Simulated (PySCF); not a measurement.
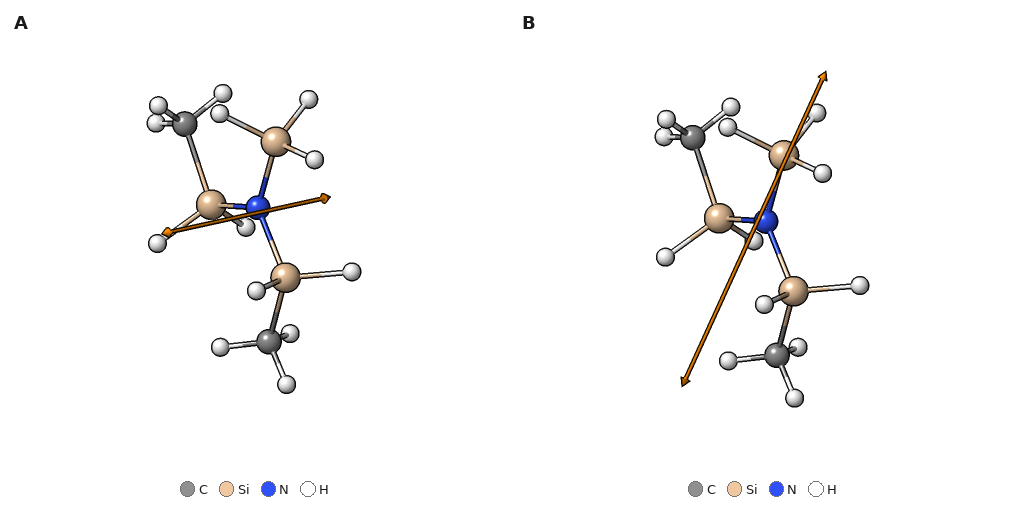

The double arrows show the directions of two transition dipoles from the ground state (lengths mean nothing). Computed geometry: GFN2-xTB optimisation. No frequency run is at hand to confirm it as a minimum. Level of theory: TDDFT ωB97X-D/def2-SVPD, vertical, gas phase, core orbitals frozen in the response (PySCF 2.14.0).

One belongs to singlet state 2 and one to singlet state 5. Which is which?

Answer. A: state 2, 7.15 eV (173 nm), oscillator strength 0.052, mainly HOMO → LUMO+1 (weight 0.53).
B: state 5, 7.77 eV (160 nm), oscillator strength 0.022, mainly HOMO → LUMO+5 (weight 0.59).

The geometry is semi-empirical. Around Si such bond lengths and angles can be off by a tenth of an ångström or more and by several degrees, and values that hang on the shape move with them.

The TDDFT wB97X-D/def2-SVPD run behind this (19 atoms in its input) took 3.3 min on one thread of Intel Xeon at 2.5 GHz, with a peak memory of 1 GiB. The host was shared with other jobs, which can slow a run.
